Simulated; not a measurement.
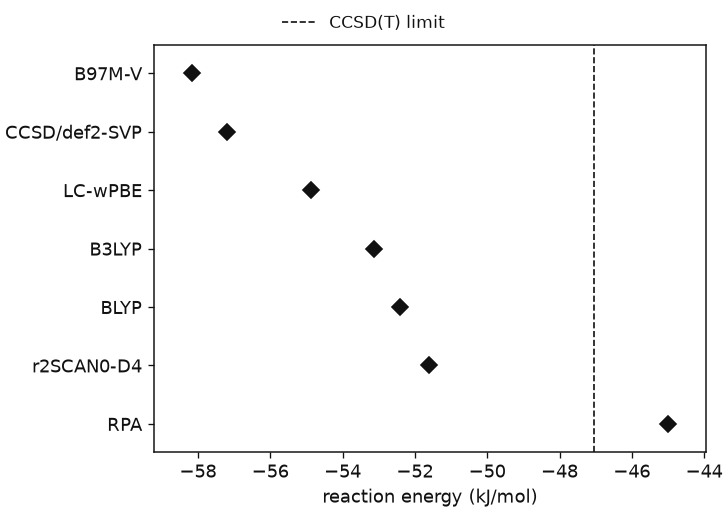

Electronic reaction energy of TiHSeF₃ ([F][Ti]([F])([F])[SeH]) + HCl (Cl) → TiClF₃ ([F][Ti]([F])([F])[Cl]) + H₂Se ([SeH2]) (SMILES in brackets) at several levels (functionals in def2-TZVPP unless a basis is named), isolated molecules at PBE0-D4 triple-zeta geometries, minima by their frequencies, no zero-point or thermal terms. The line is frozen-core CCSD(T) at the basis limit (MP2 extrapolated from triple and quadruple zeta, plus CCSD(T) less MP2 in a smaller set). RPA holds a correlation term that converges slowly with the basis, so part of the distance to the limit is basis error. No dispersion term is added to LC-wPBE, B3LYP and BLYP. The distance of CCSD/def2-SVP to the limit includes basis error.

Question: Which level comes closest to the line (CCSD(T) limit), and which misses most?

Answer: Closest RPA (−45.0 kJ/mol), against −47.0 kJ/mol; farthest B97M-V (−58.2 kJ/mol).

Question: Give the values.

Answer:
```csv
level,kJ/mol,less CCSD(T) limit
B97M-V,−58.2,−11.1
CCSD/def2-SVP,−57.2,−10.2
LC-wPBE,−54.9,−7.8
B3LYP,−53.1,−6.1
BLYP,−52.4,−5.4
r2SCAN0-D4,−51.6,−4.6
RPA,−45.0,2.0
CCSD(T) limit,−47.0,0.0
```

Known limits of this run: no scalar relativity up to krypton; outer-core shells are correlated without core-valence functions, which makes the correlated values less sure.
